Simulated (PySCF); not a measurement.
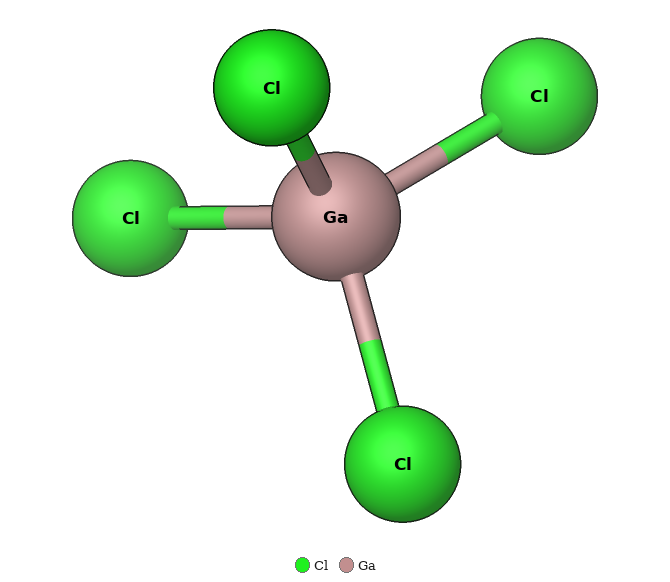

The species has charge −1 and is a spin singlet. The geometry was computed by an optimisation with GFN2-xTB. No frequency run is at hand to confirm it as a minimum. Level of theory: B3LYP/def2-SVPD, gas phase (PySCF 2.14.0).

Computed properties:

The species is GaCl₄⁻ (`[Cl][Ga-]([Cl])([Cl])[Cl]`).
- HOMO energy (Kohn–Sham orbital): −4.29 eV
- mean static polarisability: 93.2 bohr³

The geometry is semi-empirical. Around Ga such bond lengths and angles can be off by a tenth of an ångström or more and by several degrees, and values that hang on the shape move with them.

Time and hardware: the TDDFT B3LYP/def2-SVPD run behind this (5 atoms in its input) took 11 s on one thread (processor not recorded).
